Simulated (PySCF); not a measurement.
## Energy and gradient calculation, with input and output: C$_{2}$H$_{5}$Cl$_{2}$Si$_{2}$ (part 1 of 2)

- system: C$_{2}$H$_{5}$Cl$_{2}$Si$_{2}$, multiplicity 2
- method: HF/def2-SVP, UHF (PySCF 2.14.0)

The geometry comes from this level: PBE0-D4/def2-TZVP.

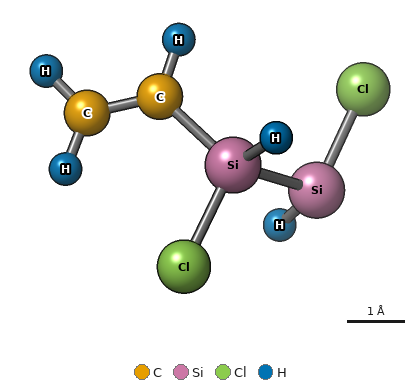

Fig. 1: The structure as given in the input (ball-and-stick view, seen at a tilt). Bond lengths as drawn: Cl–Si 2.06 to 2.07 Å, C–C 1.33 Å, C–H 1.09 Å, C–Si 1.85 Å, H–Si 1.48 to 1.49 Å and Si–Si 2.34 Å.

## The input (run.py)
```python
from pyscf import gto, scf

mol = gto.M(
    atom='''
C      0.091200    -1.816900     0.980800
C      0.181600    -0.490100     0.982100
Si     0.837900     0.516100    -0.426600
Cl     1.574800    -0.728400    -1.896500
Si    -0.843800     1.795600    -1.433500
Cl    -1.707000     2.989200     0.018500
H      0.430200    -2.411000     0.137600
H     -0.320600    -2.363000     1.824300
H     -0.177600     0.063000     1.849300
H      1.931600     1.414300     0.020000
H     -1.933100     0.974100    -2.035400
''',
    spin=1,
    charge=0,
    verbose=4,
    max_memory=1860,
    basis='def2-svp',
)

mf = scf.UHF(mol)
mf.conv_tol = 1e-10
mf.kernel()
if not mf.converged:
    mf = mf.newton().run(mf.mo_coeff, mf.mo_occ)

etot = mf.e_tot
print('E(%s) = %.9f' % ('HF', etot))
grad = mf.nuc_grad_method().kernel()
mf.analyze()
```

Hardware: 1 thread of Arm Neoverse V2, 24 GiB of memory available, shared host.

Command:
```bash
OMP_NUM_THREADS=1 python run.py
```

## The program's output
```
PySCF version 2.14.0

[INPUT] num. atoms = 11
[INPUT] num. electrons = 79
[INPUT] charge = 0
[INPUT] spin (= nelec alpha-beta = 2S) = 1
[INPUT] symmetry False subgroup None
[INPUT] Mole.unit = angstrom
[INPUT] Symbol           X                Y                Z      unit          X                Y                Z       unit  Magmom
[INPUT]  1 C      0.091200000000  -1.816900000000   0.980800000000 AA    0.172343022560  -3.433443395722   1.853443382973 Bohr   0.0
[INPUT]  2 C      0.181600000000  -0.490100000000   0.982100000000 AA    0.343174264221  -0.926154773649   1.855900026935 Bohr   0.0
[INPUT]  3 Si     0.837900000000   0.516100000000  -0.426600000000 AA    1.583401519773   0.975287652888  -0.806157164739 Bohr   0.0
[INPUT]  4 Cl     1.574800000000  -0.728400000000  -1.896500000000 AA    2.975940700965  -1.376476509133  -3.583865595238 Bohr   0.0
[INPUT]  5 Si    -0.843800000000   1.795600000000  -1.433500000000 AA   -1.594550903908   3.393192229269  -2.708922399564 Bohr   0.0
[INPUT]  6 Cl    -1.707000000000   2.989200000000   0.018500000000 AA   -3.225762494633   5.648769331550   0.034959933304 Bohr   0.0
[INPUT]  7 H      0.430200000000  -2.411000000000   0.137600000000 AA    0.812960178788  -4.556129686326   0.260026314740 Bohr   0.0
[INPUT]  8 H     -0.320600000000  -2.363000000000   1.824300000000 AA   -0.605846195536  -4.465422832347   3.447427369044 Bohr   0.0
[INPUT]  9 H     -0.177600000000   0.063000000000   1.849300000000 AA   -0.335615359723   0.119052745848   3.494670522158 Bohr   0.0
[INPUT] 10 H      1.931600000000   1.414300000000   0.020000000000 AA    3.650194982210   2.672639657972   0.037794522491 Bohr   0.0
[INPUT] 11 H     -1.933100000000   0.974100000000  -2.035400000000 AA   -3.653029571397   1.840782217939  -3.846348553940 Bohr   0.0

nuclear repulsion = 467.747528270394
number of shells = 59
number of NR pGTOs = 227
number of NR cGTOs = 125
basis = def2-svp
ecp = {}

******** <class 'pyscf.scf.uhf.UHF'> ********
method = UHF
initial guess = minao
damping factor = 0
level_shift factor = 0
DIIS = <class 'pyscf.scf.diis.CDIIS'>
diis_start_cycle = 1
diis_space = 8
diis_damp = 0
SCF conv_tol = 1e-10
SCF conv_tol_grad = None
SCF max_cycles = 50
direct_scf = True
direct_scf_tol = 1e-13
number electrons alpha = 40  beta = 39
Set gradient conv threshold to 1e-05
init E= -1575.52738581122
  alpha nocc = 40  HOMO = -0.115982286298367  LUMO = 0.0288168724876958
  beta  nocc = 39  HOMO = -0.271148581447278  LUMO = -0.115982286298367

WARN: HOMO -0.115982286298367 >= LUMO -0.115982286298367

cycle= 1 E= -1574.93002099204  delta_E= 0.597  |g|= 0.328  |ddm|= 2.33
  alpha nocc = 40  HOMO = -0.340142549726816  LUMO = 0.0678946760710604
  beta  nocc = 39  HOMO = -0.406159630843666  LUMO = -0.0415625010628116
  HOMO = -0.340142549727  LUMO = -0.0415625010628  gap/eV = 8.12478
cycle= 2 E= -1575.01440463898  delta_E= -0.0844  |g|= 0.132  |ddm|= 0.625
  alpha nocc = 40  HOMO = -0.309344650755755  LUMO = 0.116618840569833
  beta  nocc = 39  HOMO = -0.373386129576129  LUMO = 0.018473636129178
  HOMO = -0.309344650756  LUMO = 0.0184736361292  gap/eV = 8.92039
cycle= 3 E= -1575.02793052951  delta_E= -0.0135  |g|= 0.0427  |ddm|= 0.23
  alpha nocc = 40  HOMO = -0.322902717237723  LUMO = 0.115109630130386
  beta  nocc = 39  HOMO = -0.380144025240046  LUMO = 0.0256343777244932
  HOMO = -0.322902717238  LUMO = 0.0256343777245  gap/eV = 9.48418
cycle= 4 E= -1575.03047746723  delta_E= -0.00255  |g|= 0.0138  |ddm|= 0.102
  alpha nocc = 40  HOMO = -0.325814441298731  LUMO = 0.114868714285575
  beta  nocc = 39  HOMO = -0.381332442167853  LUMO = 0.0265507361796824
  HOMO = -0.325814441299  LUMO = 0.0265507361797  gap/eV = 9.58834
cycle= 5 E= -1575.03076285972  delta_E= -0.000285  |g|= 0.00674  |ddm|= 0.0282
  alpha nocc = 40  HOMO = -0.32739204032762  LUMO = 0.114539799437361
  beta  nocc = 39  HOMO = -0.381919978882645  LUMO = 0.0274536819610165
  HOMO = -0.327392040328  LUMO = 0.027453681961  gap/eV = 9.65584
cycle= 6 E= -1575.03088260373  delta_E= -0.00012  |g|= 0.00319  |ddm|= 0.0218
  alpha nocc = 40  HOMO = -0.327636054665569  LUMO = 0.114876136971658
  beta  nocc = 39  HOMO = -0.381651295394582  LUMO = 0.0282659093625846
  HOMO = -0.327636054666  LUMO = 0.0282659093626  gap/eV = 9.68459
cycle= 7 E= -1575.03091972649  delta_E= -3.71e-05  |g|= 0.00186  |ddm|= 0.013
  alpha nocc = 40  HOMO = -0.32768149670319  LUMO = 0.114903215438367
  beta  nocc = 39  HOMO = -0.381646457069886  LUMO = 0.0283016713940345
  HOMO = -0.327681496703  LUMO = 0.028301671394  gap/eV = 9.68680
cycle= 8 E= -1575.03093534987  delta_E= -1.56e-05  |g|= 0.00139  |ddm|= 0.00775
  alpha nocc = 40  HOMO = -0.327648275743659  LUMO = 0.114903412328162
  beta  nocc = 39  HOMO = -0.38153776832675  LUMO = 0.0282743785693764
  HOMO = -0.327648275744  LUMO = 0.0282743785694  gap/eV = 9.68515
cycle= 9 E= -1575.03094448366  delta_E= -9.13e-06  |g|= 0.00129  |ddm|= 0.00452
  alpha nocc = 40  HOMO = -0.327651608558492  LUMO = 0.114924390287023
  beta  nocc = 39  HOMO = -0.381518640400608  LUMO = 0.0283012137904723
  HOMO = -0.327651608558  LUMO = 0.0283012137905  gap/eV = 9.68597
cycle= 10 E= -1575.03095291583  delta_E= -8.43e-06  |g|= 0.00126  |ddm|= 0.00395
  alpha nocc = 40  HOMO = -0.327717857989672  LUMO = 0.114935940401303
  beta  nocc = 39  HOMO = -0.381461646682231  LUMO = 0.0283352301424613
  HOMO = -0.32771785799  LUMO = 0.0283352301425  gap/eV = 9.68870
cycle= 11 E= -1575.03096983423  delta_E= -1.69e-05  |g|= 0.00121  |ddm|= 0.00802
  alpha nocc = 40  HOMO = -0.327943002839731  LUMO = 0.115043512673904
  beta  nocc = 39  HOMO = -0.381433278410897  LUMO = 0.0285356346253867
  HOMO = -0.32794300284  LUMO = 0.0285356346254  gap/eV = 9.70028
cycle= 12 E= -1575.03102856301  delta_E= -5.87e-05  |g|= 0.00101  |ddm|= 0.031
  alpha nocc = 40  HOMO = -0.328573304376634  LUMO = 0.115368856395486
  beta  nocc = 39  HOMO = -0.381965385981896  LUMO = 0.029030642009352
  HOMO = -0.328573304377  LUMO = 0.0290306420094  gap/eV = 9.73090
cycle= 13 E= -1575.03109754879  delta_E= -6.9e-05  |g|= 0.000606  |ddm|= 0.074
  alpha nocc = 40  HOMO = -0.32835553754044  LUMO = 0.115219075167039
  beta  nocc = 39  HOMO = -0.38139483154393  LUMO = 0.0288561356464032
  HOMO = -0.32835553754  LUMO = 0.0288561356464  gap/eV = 9.72022
cycle= 14 E= -1575.03109320628  delta_E= 4.34e-06  |g|= 0.000361  |ddm|= 0.0189
  alpha nocc = 40  HOMO = -0.328501911022448  LUMO = 0.115277120129461
  beta  nocc = 39  HOMO = -0.381571234386693  LUMO = 0.0289571811452491
  HOMO = -0.328501911022  LUMO = 0.0289571811452  gap/eV = 9.72696
cycle= 15 E= -1575.03109792932  delta_E= -4.72e-06  |g|= 8.89e-05  |ddm|= 0.0156
  alpha nocc = 40  HOMO = -0.328526046424582  LUMO = 0.115286981122004
  beta  nocc = 39  HOMO = -0.38161175133181  LUMO = 0.0289754910218254
  HOMO = -0.328526046425  LUMO = 0.0289754910218  gap/eV = 9.72811
cycle= 16 E= -1575.03109799042  delta_E= -6.11e-08  |g|= 4.03e-05  |ddm|= 0.00194
  alpha nocc = 40  HOMO = -0.328519238685223  LUMO = 0.115280750210015
  beta  nocc = 39  HOMO = -0.381588485131968  LUMO = 0.0289698962279608
  HOMO = -0.328519238685  LUMO = 0.028969896228  gap/eV = 9.72777
cycle= 17 E= -1575.03109797988  delta_E= 1.05e-08  |g|= 3.09e-05  |ddm|= 0.00111
  alpha nocc = 40  HOMO = -0.32853684160938  LUMO = 0.115287067295258
  beta  nocc = 39  HOMO = -0.381622743517981  LUMO = 0.0289815745553583
  HOMO = -0.328536841609  LUMO = 0.0289815745554  gap/eV = 9.72857
cycle= 18 E= -1575.03109799199  delta_E= -1.21e-08  |g|= 1.34e-05  |ddm|= 0.00142
  alpha nocc = 40  HOMO = -0.328530726000924  LUMO = 0.115285400339352
  beta  nocc = 39  HOMO = -0.381610504929618  LUMO = 0.0289781625221632
  HOMO = -0.328530726001  LUMO = 0.0289781625222  gap/eV = 9.72831
cycle= 19 E= -1575.03109799567  delta_E= -3.68e-09  |g|= 4.32e-06  |ddm|= 0.000527
  alpha nocc = 40  HOMO = -0.328530858426874  LUMO = 0.115285264925499
  beta  nocc = 39  HOMO = -0.381611302708755  LUMO = 0.0289778431432137
  HOMO = -0.328530858427  LUMO = 0.0289778431432  gap/eV = 9.72831
cycle= 20 E= -1575.03109799573  delta_E= -5.68e-11  |g|= 2.1e-06  |ddm|= 1.94e-05
  alpha nocc = 40  HOMO = -0.328530663495134  LUMO = 0.115285574063603
  beta  nocc = 39  HOMO = -0.381611775355813  LUMO = 0.028978112775333
  HOMO = -0.328530663495  LUMO = 0.0289781127753  gap/eV = 9.72831
```

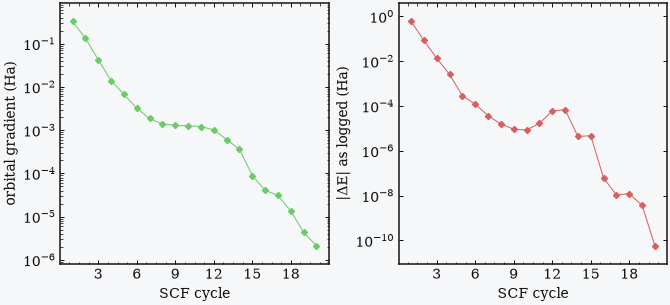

Fig. 2: Convergence of the self-consistent field: orbital gradient and size of the energy change against the SCF cycle. The residual falls at every step.

```
Extra cycle  E= -1575.03109799574  delta_E= -1.18e-11  |g|= 1.45e-06  |ddm|= 4.45e-06
converged SCF energy = -1575.03109799574  <S^2> = 0.79930638  2S+1 = 2.0487131
E(HF) = -1575.031097996

******** <class 'pyscf.grad.uhf.Gradients'> for <class 'pyscf.scf.uhf.UHF'> ********
unit = Eh/Bohr
--------------- UHF gradients ---------------
         x                y                z
0 C     0.0005010381     0.0029400895    -0.0012138137
1 C     0.0018401609     0.0010868409    -0.0038757919
2 Si    -0.0042535012    -0.0095782332    -0.0043867476
3 Cl    -0.0041093164     0.0058797613     0.0074060983
4 Si     0.0035055337     0.0047020781     0.0092742120
5 Cl     0.0036163111    -0.0061534021    -0.0068193883
6 H     0.0007720174    -0.0001239017    -0.0019111488
7 H    -0.0003556519    -0.0002814210     0.0010081715
8 H    -0.0001702847     0.0013985275     0.0003988290
9 H     0.0021518402     0.0017907490     0.0009608581
10 H    -0.0034981472    -0.0016610883    -0.0008412785
----------------------------------------------
**** SCF Summaries ****
Total Energy =                       -1575.031097995740311
Nuclear Repulsion Energy =             467.747528270394128
One-electron Energy =                -3109.420721939507985
Two-electron Energy =                 1066.642095673373433
Two-electron Coulomb Energy =         1174.745906347861137
DFT Exchange-Correlation Energy =     -108.103810674487704
HOMO-LUMO gap [eV] =                     9.728309316633498
**** MO energy ****
                             alpha | beta                alpha | beta
MO #1   energy= -104.791743930384  | -104.791776279845  occ= 1 | 1
MO #2   energy= -104.788005337985  | -104.787112462389  occ= 1 | 1
MO #3   energy= -68.8024729699777  | -68.8018581383342  occ= 1 | 1
MO #4   energy= -68.7985334994289  | -68.7927777480826  occ= 1 | 1
MO #5   energy= -11.2641472140085  | -11.2583140332305  occ= 1 | 1
MO #6   energy= -11.2382607581719  | -11.2426956888097  occ= 1 | 1
MO #7   energy= -10.5561003076366  | -10.5561367008056  occ= 1 | 1
MO #8   energy= -10.5522550192041  | -10.5513036596042  occ= 1 | 1
MO #9   energy= -8.03058770366349  | -8.0306807543595   occ= 1 | 1
MO #10  energy= -8.02816258472979  | -8.0282104783619   occ= 1 | 1
MO #11  energy= -8.02808329665172  | -8.02809737253938  occ= 1 | 1
MO #12  energy= -8.02704377310032  | -8.02597467198019  occ= 1 | 1
MO #13  energy= -8.02495273790198  | -8.02346725760591  occ= 1 | 1
MO #14  energy= -8.02394165993773  | -8.02202979692885  occ= 1 | 1
MO #15  energy= -6.17240228919276  | -6.17144679381563  occ= 1 | 1
MO #16  energy= -6.17179411202689  | -6.16318792395629  occ= 1 | 1
MO #17  energy= -4.28669698176747  | -4.28278943945105  occ= 1 | 1
MO #18  energy= -4.28347701275709  | -4.28066080571336  occ= 1 | 1
MO #19  energy= -4.28198560225979  | -4.28031812560421  occ= 1 | 1
MO #20  energy= -4.28116401789543  | -4.27508071651073  occ= 1 | 1
MO #21  energy= -4.27871531716834  | -4.27327702580838  occ= 1 | 1
MO #22  energy= -4.27682772541514  | -4.26511283236278  occ= 1 | 1
MO #23  energy= -1.10269653463131  | -1.10250793243078  occ= 1 | 1
MO #24  energy= -1.09680952883393  | -1.08960318127143  occ= 1 | 1
MO #25  energy= -1.04346666198858  | -1.04021457125476  occ= 1 | 1
MO #26  energy= -0.811835284017133 | -0.807406243898683 occ= 1 | 1
MO #27  energy= -0.735325465764564 | -0.716546222397326 occ= 1 | 1
MO #28  energy= -0.677102649655832 | -0.658705081474679 occ= 1 | 1
MO #29  energy= -0.640305867298817 | -0.634383530020328 occ= 1 | 1
MO #30  energy= -0.58892841008505  | -0.587926743167412 occ= 1 | 1
MO #31  energy= -0.540575963173457 | -0.536642481484142 occ= 1 | 1
MO #32  energy= -0.520545163709535 | -0.515800733683741 occ= 1 | 1
MO #33  energy= -0.514111707413943 | -0.509112782340957 occ= 1 | 1
MO #34  energy= -0.49811082043049  | -0.493080522061763 occ= 1 | 1
MO #35  energy= -0.488513577985044 | -0.471652782180526 occ= 1 | 1
MO #36  energy= -0.471636704606959 | -0.466809702293841 occ= 1 | 1
MO #37  energy= -0.453471159742976 | -0.453722143249734 occ= 1 | 1
MO #38  energy= -0.421532459649937 | -0.419884070280381 occ= 1 | 1
MO #39  energy= -0.397759415660988 | -0.381611775355813 occ= 1 | 1
MO #40  energy= -0.328530663495134 | 0.028978112775333  occ= 1 | 0
MO #41  energy= 0.0982114449893001 | 0.115285574063603  occ= 0 | 0
MO #42  energy= 0.118118746965119  | 0.134006943182337  occ= 0 | 0
MO #43  energy= 0.149183400568505  | 0.163785010546508  occ= 0 | 0
MO #44  energy= 0.179632290606841  | 0.194576355704993  occ= 0 | 0
MO #45  energy= 0.189705620469604  | 0.206829026450071  occ= 0 | 0
MO #46  energy= 0.200288470294078  | 0.210841243215589  occ= 0 | 0
MO #47  energy= 0.231885462227162  | 0.235250799836308  occ= 0 | 0
MO #48  energy= 0.237951072643586  | 0.241615353689058  occ= 0 | 0
MO #49  energy= 0.242257015000975  | 0.250686263139514  occ= 0 | 0
MO #50  energy= 0.28837901684052   | 0.29310881981725   occ= 0 | 0
MO #51  energy= 0.29907538993524   | 0.313928248875797  occ= 0 | 0
MO #52  energy= 0.367781252644517  | 0.374225423583439  occ= 0 | 0
MO #53  energy= 0.438583363906925  | 0.448833067296992  occ= 0 | 0
MO #54  energy= 0.460048209890186  | 0.46584310275711   occ= 0 | 0
MO #55  energy= 0.48348457869606   | 0.487178767610466  occ= 0 | 0
MO #56  energy= 0.496940472449788  | 0.503951289422107  occ= 0 | 0
MO #57  energy= 0.509993970197228  | 0.523842680015919  occ= 0 | 0
MO #58  energy= 0.531654100134612  | 0.551481146176285  occ= 0 | 0
MO #59  energy= 0.543479713948685  | 0.56812792570395   occ= 0 | 0
MO #60  energy= 0.56752409488349   | 0.580822551277792  occ= 0 | 0
MO #61  energy= 0.601445144988119  | 0.619534095931864  occ= 0 | 0
MO #62  energy= 0.63345530490333   | 0.648062080691781  occ= 0 | 0
MO #63  energy= 0.658786987252648  | 0.670001271520687  occ= 0 | 0
MO #64  energy= 0.667747188349994  | 0.679333968878834  occ= 0 | 0
MO #65  energy= 0.685020343170249  | 0.696016695403478  occ= 0 | 0
MO #66  energy= 0.698639598158486  | 0.718288296965659  occ= 0 | 0
MO #67  energy= 0.729120708400979  | 0.752376690705013  occ= 0 | 0
MO #68  energy= 0.750226049674066  | 0.760578395670981  occ= 0 | 0
MO #69  energy= 0.775025912489948  | 0.780119792203745  occ= 0 | 0
MO #70  energy= 0.794931864945958  | 0.804830793447536  occ= 0 | 0
MO #71  energy= 0.802902269362818  | 0.810255682185506  occ= 0 | 0
MO #72  energy= 0.815515408878917  | 0.822829095123632  occ= 0 | 0
MO #73  energy= 0.839801349153799  | 0.842991182491048  occ= 0 | 0
MO #74  energy= 0.862846911128128  | 0.867738570499957  occ= 0 | 0
MO #75  energy= 0.875906997864585  | 0.877410693015141  occ= 0 | 0
MO #76  energy= 0.899300636840677  | 0.903421709731771  occ= 0 | 0
MO #77  energy= 0.915483936322254  | 0.917949340939728  occ= 0 | 0
MO #78  energy= 0.925638858202439  | 0.926197401294702  occ= 0 | 0
MO #79  energy= 0.954910539517984  | 0.956634447571303  occ= 0 | 0
MO #80  energy= 1.0040910989624    | 1.00850466590517   occ= 0 | 0
MO #81  energy= 1.03869472723781   | 1.03984999812699   occ= 0 | 0
MO #82  energy= 1.04049247385352   | 1.04559477618583   occ= 0 | 0
MO #83  energy= 1.04899273019674   | 1.05284420074555   occ= 0 | 0
```

The PySCF run behind this (11 atoms in its input) took 18 s on one thread of Arm Neoverse V2. The machine was shared with other jobs, which can slow a run.
